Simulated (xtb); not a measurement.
Geometry relaxation of C2H4OS (part 1 of 3)

- system: C2H4OS, SMILES O=CCS
- method: GFN2-xTB (xtb 6.7.1)

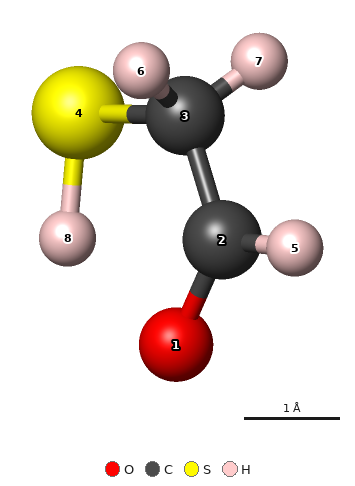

Figure 1. The structure as given in the input (ball-and-stick view, seen at a tilt; atoms are numbered from 1 in the order of the input). Bond lengths as drawn: C–C 1.42 Å, C–H 1.01 to 1.14 Å, C–O 1.32 Å, C–S 1.84 Å and H–S 1.33 Å.

Key numbers:

```csv
quantity,value
outcome,converged
electrons treated,24
total energy,−13.595265 hartree
dispersion energy,−0.003930 hartree
basis functions,26
HOMO,−10.28 eV
LUMO,−7.90 eV
dipole moment,3.14 D
hardware,"1 thread of Intel Xeon @ 2.60GHz (Ice Lake), 24 GiB of memory available, shared host"
peak memory,0.071 GiB
```

The input (geom.xyz):
```
8

O     -1.47114000     0.14833000    -1.00316000
C     -0.36293000     0.72205000    -0.55995000
C      0.55778000     0.07474000     0.30780000
S     -0.00721000    -1.57774000     0.89792000
H     -0.11752000     1.78448000    -0.89107000
H      1.52137000     0.02097000    -0.24898000
H      0.72474000     0.59350000     1.15512000
H     -1.11782000    -1.60546000     0.17230000
```

File .CHRG:
```
0
```

File .UHF:
```
0
```

Command:
```bash
xtb geom.xyz --gfn 2 --opt extreme > geom.out 2> xtb.err
```

What the program printed:
```
* xtb version 6.7.1
   ID    Z sym.   atoms
    1    8 O      1
    2    6 C      2, 3
    3   16 S      4
    4    1 H      5-8

           -------------------------------------------------
          |                Calculation Setup                |
           -------------------------------------------------

          program call               : xtb geom.xyz --gfn 2 --opt extreme
          coordinate file            : geom.xyz
          omp threads                :                     1

           -------------------------------------------------
          |                 G F N 2 - x T B                 |
           -------------------------------------------------

      * Hamiltonian:
        H0-scaling (s, p, d)           1.850000    2.230000    2.230000
        zeta-weighting                 0.500000
      * Dispersion:
        s8                             2.700000
        a1                             0.520000
        a2                             5.000000
        s9                             5.000000
      * Repulsion:
        kExp                           1.500000    1.000000
        rExp                           1.000000
      * Coulomb:
        alpha                          2.000000
        third order                    shell-resolved
        anisotropic                    true
        a3                             3.000000
        a5                             4.000000
        cn-shift                       1.200000
        cn-exp                         4.000000
        max-rad                        5.000000

          ...................................................
          :                      SETUP                      :
          :.................................................:
          :  # basis functions                  26          :
          :  # atomic orbitals                  25          :
          :  # shells                           13          :
          :  # electrons                        24          :
          :  max. iterations                   250          :
          :  Hamiltonian                  GFN2-xTB          :
          :  restarted?                      false          :
          :  GBSA solvation                  false          :
          :  PC potential                    false          :
          :  electronic temp.          300.0000000     K    :
          :  accuracy                    1.0000000          :
          :  -> integral cutoff          0.2500000E+02      :
          :  -> integral neglect         0.1000000E-07      :
          :  -> SCF convergence          0.1000000E-05 Eh   :
          :  -> wf. convergence          0.1000000E-03 e    :
          :  Broyden damping             0.4000000          :
          :  net charge                          0          :
          :  unpaired electrons                  0          :
          ...................................................

 iter      E             dE          RMSdq      gap      omega  full diag
   1    -13.6114271 -0.136114E+02  0.604E+00    3.59       0.0  T
   2    -13.6493030 -0.378759E-01  0.332E+00    1.95       1.0  T
   3    -13.6691558 -0.198528E-01  0.231E+00    2.27       1.0  T
   4    -13.6826914 -0.135355E-01  0.424E-01    1.76       1.0  T
   5    -13.6826594  0.320030E-04  0.227E-01    1.88       1.0  T
   6    -13.6827864 -0.127039E-03  0.534E-02    1.84       1.0  T
   7    -13.6827885 -0.207750E-05  0.183E-02    1.83       1.9  T
   8    -13.6827885 -0.336284E-07  0.117E-02    1.84       3.0  T
   9    -13.6827893 -0.752408E-06  0.168E-03    1.84      21.1  T
  10    -13.6827893 -0.102380E-08  0.236E-04    1.83     150.1  T
  11    -13.6827893  0.193552E-10  0.104E-04    1.83     339.5  T

   *** convergence criteria satisfied after 11 iterations ***

         #    Occupation            Energy/Eh            Energy/eV
      -------------------------------------------------------------
         1        2.0000           -0.7258406             -19.7511
       ...           ...                  ...                  ...
         6        2.0000           -0.5650956             -15.3770
         7        2.0000           -0.5452950             -14.8382
         8        2.0000           -0.5014682             -13.6456
         9        2.0000           -0.4944907             -13.4558
        10        2.0000           -0.4730727             -12.8730
        11        2.0000           -0.4357795             -11.8582
        12        2.0000           -0.3817731             -10.3886 (HOMO)
        13                         -0.3143531              -8.5540 (LUMO)
        14                         -0.2214209              -6.0252
        15                         -0.1276108              -3.4725
        16                         -0.0275694              -0.7502
        17                         -0.0125178              -0.3406
       ...                                ...                  ...
        25                          0.5318977              14.4737
      -------------------------------------------------------------
                  HL-Gap            0.0674200 Eh            1.8346 eV
             Fermi-level           -0.3480631 Eh           -9.4713 eV

 SCC (total)                   0 d,  0 h,  0 min,  0.004 sec
 SCC setup                      ...        0 min,  0.000 sec (  1.422%)
 Dispersion                     ...        0 min,  0.000 sec (  0.669%)
 classical contributions        ...        0 min,  0.000 sec (  0.265%)
 integral evaluation            ...        0 min,  0.001 sec ( 14.258%)
 iterations                     ...        0 min,  0.002 sec ( 50.192%)
 molecular gradient             ...        0 min,  0.001 sec ( 30.306%)
 printout                       ...        0 min,  0.000 sec (  2.646%)

         :::::::::::::::::::::::::::::::::::::::::::::::::::::
         ::                     SUMMARY                     ::
         :::::::::::::::::::::::::::::::::::::::::::::::::::::
         :: total energy             -13.568019507458 Eh    ::
         :: gradient norm              0.215029392048 Eh/a0 ::
         :: HOMO-LUMO gap              1.834590569877 eV    ::
         ::.................................................::
         :: SCC energy               -13.682788445521 Eh    ::
         :: -> isotropic ES            0.030851900421 Eh    ::
         :: -> anisotropic ES          0.001207636508 Eh    ::
         :: -> anisotropic XC          0.006984757730 Eh    ::
         :: -> dispersion             -0.003882091051 Eh    ::
         :: repulsion energy           0.114768938064 Eh    ::
         :: add. restraining           0.000000000000 Eh    ::
         :: total charge              -0.000000000000 e     ::
         :::::::::::::::::::::::::::::::::::::::::::::::::::::

      -----------------------------------------------------------
     |                   =====================                   |
     |                        A N C O P T                        |
     |                   =====================                   |
     |               Approximate Normal Coordinate               |
     |                Rational Function Optimizer                |
      -----------------------------------------------------------
      -----------------------------------------------------------
     |                   =====================                   |
     |                        A N C O P T                        |
     |                   =====================                   |
     |               Approximate Normal Coordinate               |
     |                Rational Function Optimizer                |
      -----------------------------------------------------------

          ...................................................
          :                      SETUP                      :
          :.................................................:
          :   optimization level           extreme          :
          :   max. optcycles                   200          :
          :   ANC micro-cycles                  20          :
          :   degrees of freedom                18          :
          :.................................................:
          :   RF solver                   davidson          :
          :   write xtbopt.log                true          :
          :   linear?                        false          :
          :   energy convergence         0.5000000E-07 Eh   :
          :   grad. convergence          0.5000000E-04 Eh/α :
          :   maxmium RF displ.          1.0000000          :
          :   Hlow (freq-cutoff)         0.1000000E-01      :
          :   Hmax (freq-cutoff)         5.0000000          :
          :   S6 in model hess.         20.0000000          :
          ...................................................

generating ANC from exact Hessian ...
Using Lindh-Hessian (1995)
 Shifting diagonal of input Hessian by    2.9815284376482403E-003
 Lowest  eigenvalues of input Hessian
    0.000000    0.000000    0.000000    0.000000    0.000000    0.000000
    0.010000    0.013920    0.018728    0.038634    0.042607    0.068158
    0.086073    0.125666    0.160393    0.195528    0.217173    0.374698
 Highest eigenvalues
    0.699547    0.852970    1.039811    1.242625    1.399673    1.780794

........................................................................
.............................. CYCLE    1 ..............................
........................................................................

 iter      E             dE          RMSdq      gap      omega  full diag
   1    -13.6827893 -0.136828E+02  0.198E-05    1.83       0.0  T
   2    -13.6827893 -0.470735E-12  0.135E-05    1.83    2626.9  T
   3    -13.6827893 -0.474287E-12  0.827E-06    1.83    4274.5  T
     SCC iter.                  ...        0 min,  0.001 sec
     gradient                   ...        0 min,  0.001 sec
 * total energy  :   -13.5680195 Eh     change       -0.6034462E-10 Eh
   gradient norm :     0.2150288 Eh/α   predicted     0.0000000E+00 (-100.00%)
   displ. norm   :     0.2318678 α      lambda       -0.3529007E-01
   maximum displ.:     0.1105786 α      in ANC's #6, #16, #18, ...

........................................................................
.............................. CYCLE    2 ..............................
........................................................................

 iter      E             dE          RMSdq      gap      omega  full diag
   1    -13.7091288 -0.137091E+02  0.440E-01    2.61       0.0  T
   2    -13.7099855 -0.856713E-03  0.305E-01    2.33       1.0  T
   3    -13.7100409 -0.554381E-04  0.166E-01    2.27       1.0  T
   4    -13.7100447 -0.376591E-05  0.807E-02    2.25       1.0  T
   5    -13.7100481 -0.338697E-05  0.162E-02    2.25       2.2  T
   6    -13.7100485 -0.479276E-06  0.983E-03    2.26       3.6  T
   7    -13.7100487 -0.149056E-06  0.304E-03    2.25      11.6  T
   8    -13.7100487 -0.172416E-08  0.527E-04    2.25      67.1  T
   9    -13.7100487 -0.552992E-09  0.202E-04    2.25     174.6  T
     SCC iter.                  ...        0 min,  0.001 sec
     gradient                   ...        0 min,  0.001 sec
 * total energy  :   -13.5919241 Eh     change       -0.2390462E-01 Eh
   gradient norm :     0.0790336 Eh/α   predicted    -0.1859368E-01 ( -22.22%)
   displ. norm   :     0.1263055 α      lambda       -0.6599601E-02
   maximum displ.:     0.0604316 α      in ANC's #18, #7, #8, ...

........................................................................
.............................. CYCLE    3 ..............................
........................................................................

 iter      E             dE          RMSdq      gap      omega  full diag
   1    -13.7213497 -0.137213E+02  0.290E-01    2.73       0.0  T
   2    -13.7217420 -0.392279E-03  0.184E-01    2.55       1.0  T
   3    -13.7217708 -0.288190E-04  0.969E-02    2.51       1.0  T
   4    -13.7217730 -0.213761E-05  0.506E-02    2.49       1.0  T
   5    -13.7217737 -0.769118E-06  0.739E-03    2.49       4.8  T
   6    -13.7217738 -0.898166E-07  0.432E-03    2.49       8.2  T
   7    -13.7217739 -0.230823E-07  0.154E-03    2.49      22.9  T
   8    -13.7217739 -0.555865E-09  0.243E-04    2.49     145.3  T
   9    -13.7217739 -0.694431E-10  0.118E-04    2.49     299.2  T
     SCC iter.                  ...        0 min,  0.001 sec
     gradient                   ...        0 min,  0.001 sec
 * total energy  :   -13.5946361 Eh     change       -0.2711981E-02 Eh
   gradient norm :     0.0331485 Eh/α   predicted    -0.3352444E-02 (  23.62%)
   displ. norm   :     0.0734879 α      lambda       -0.1010194E-02
   maximum displ.:     0.0435367 α      in ANC's #1, #5, #4, ...

........................................................................
.............................. CYCLE    4 ..............................
........................................................................
```

Cost: the xtb run behind this (8 atoms in its input) took 0.07 s (wall time) on one thread of Intel Xeon at 2.6 GHz (Ice Lake). The machine was shared with other jobs.
